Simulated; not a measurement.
Run report: MoS, single-point calculation

MoS (2 atoms in the cell), set up with DFT, r2SCAN, plane waves, PAW.

The structure was built on a prototype by a generator; it need not be a known phase.

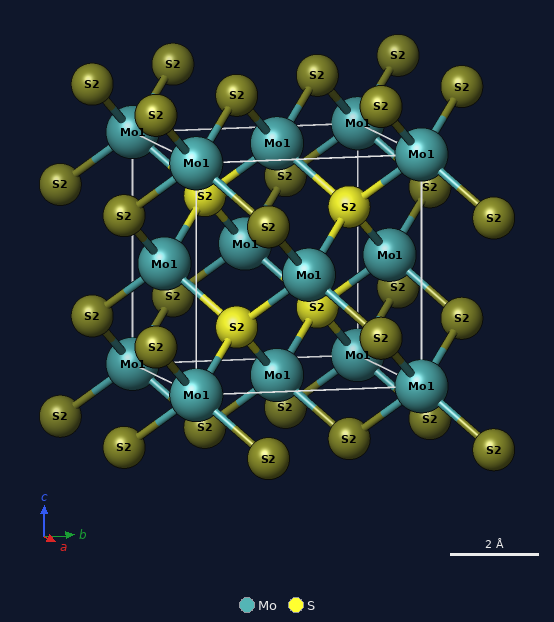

*The structure (ball-and-stick view of the cell 4 times as large as that of the calculation, set on its symmetry axes, seen slightly off an axis; neighbours outside the cell are drawn fainter; atoms are numbered from 1 in the order of the input). An atom can appear more than once, as a periodic image.*

Near neighbours in the periodic cell (some may lie outside the picture): Mo has 4 S at 2.32 Å; S has 4 Mo at 2.32 Å.

Input file:
```yaml
crystal:
  lattice:
    - [0.0, 2.6776536121, 2.6776536121]
    - [2.6776536121, 0.0, 2.6776536121]
    - [2.6776536121, 2.6776536121, 0.0]
  atoms:
    - { symbol: Mo, position: [0.0, 0.0, 0.0], spin: 3.0 }
    - { symbol: S, position: [0.25, 0.25, 0.25] }
basis:
  ecutwfc: 500
  ecutrho_ratio: 4
  ENCUT: 0.3
kpoints:
  mp_grid: { grid: [12, 12, 12] }
hamiltonian:
  xc: r2scan
scf:
  occupations: { method: gaussian, width: 0.05 }
  max_iter: 50
output:
  forces: true
  stress: true
magnetization:
  spin_polarized: true
```

Run as:
```bash
dft run input.yaml --threads 2 --pin off --max-ram 2662MiB --backend cpu --events-out ev --progress --plain --runs-dir out
```

Output:
```
Error: YAML parse error: error: line 12 column 3: unknown field `ENCUT`, expected one of ecutwfc, ecutrho_ratio, smooth_cutoff_half_width, xc_grid, low_memory, fft_grid_basis, precision, gaussian, splines
  --> <input>:12:3
   |
10 |   ecutwfc: 500
11 |   ecutrho_ratio: 4
12 |   ENCUT: 0.3
   |   ^ unknown field `ENCUT`, expected one of ecutwfc, ecutrho_ratio, smooth_cutoff_half_width, xc_grid, low_memory, fft_grid_basis, precision, gaussian, splines
13 | kpoints:
14 |   mp_grid: { grid: [12, 12, 12] }
   |
```

What the run reported:

```csv
quantity,value
outcome,refused by the program
space group (tolerance 0.01 Å),F-43m (216)
hardware,"2 threads of Arm Neoverse V2, 24 GiB of memory available, shared host"
```

Diagnosis:

The input was spoiled on purpose: a keyword of another program (`basis.ENCUT`). The program refused the input: “YAML parse error: error: line 12 column 3: unknown field `ENCUT`, expected one of ecutwfc, ecutrho_ratio, smooth_cutoff_half_width, xc_grid, low_memory, fft_grid_basis, precision, gaussian, splines --> <input>:12:3 | 10 | ecutwfc: 500 11 | ecutrho_ratio: 4 12 | ENCUT: 0.3 | ^ unknown field `ENCUT`, expected one of …”

Cost: the run behind this (2 atoms in its input) lasted 0.02 s of wall time on 2 threads of Arm Neoverse V2. The machine was shared with other jobs. The program was a development build.
